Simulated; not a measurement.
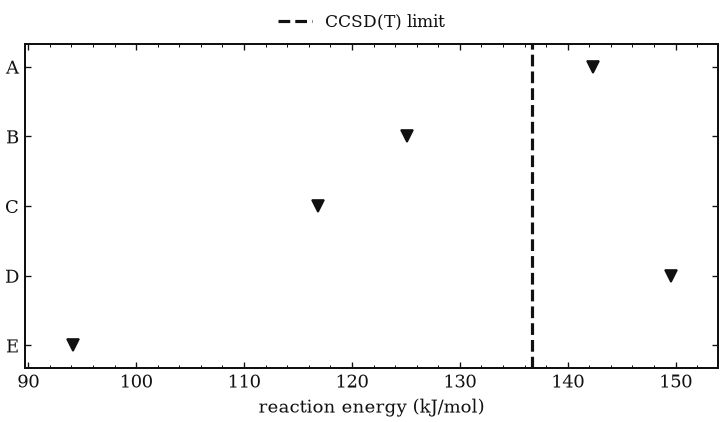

Electronic reaction energy of CH₆BFOSi (B[SiH](F)OC) → CH₅BO (BOC) + SiHF (F[SiH]) [singlet] (SMILES in brackets) at several levels (functionals in def2-TZVPP unless a basis is named), isolated molecules at PBE0-D4 triple-zeta geometries, minima by their frequencies, no zero-point or thermal terms. The line is frozen-core CCSD(T) at the basis limit (MP2 extrapolated from triple and quadruple zeta, plus CCSD(T) less MP2 in a smaller set). No dispersion term is added to LC-wPBE. The distance of HF/def2-SVP and CCSD(T)/def2-SVP to the limit includes basis error. The limit lies 6.8 kJ/mol from CCSD(T)/def2-TZVPP, so the line itself is uncertain by a part of that.

**The letters stand for CCSD(T)/def2-SVP, HF/def2-SVP, LC-wPBE, PBE-D4 and PBE0-D4. Which is which?**

A: PBE0-D4 (142.4 kJ/mol); B: PBE-D4 (125.1 kJ/mol); C: HF/def2-SVP (116.9 kJ/mol); D: LC-wPBE (149.5 kJ/mol); E: CCSD(T)/def2-SVP (94.1 kJ/mol).

Note: one conformer of each flexible molecule.
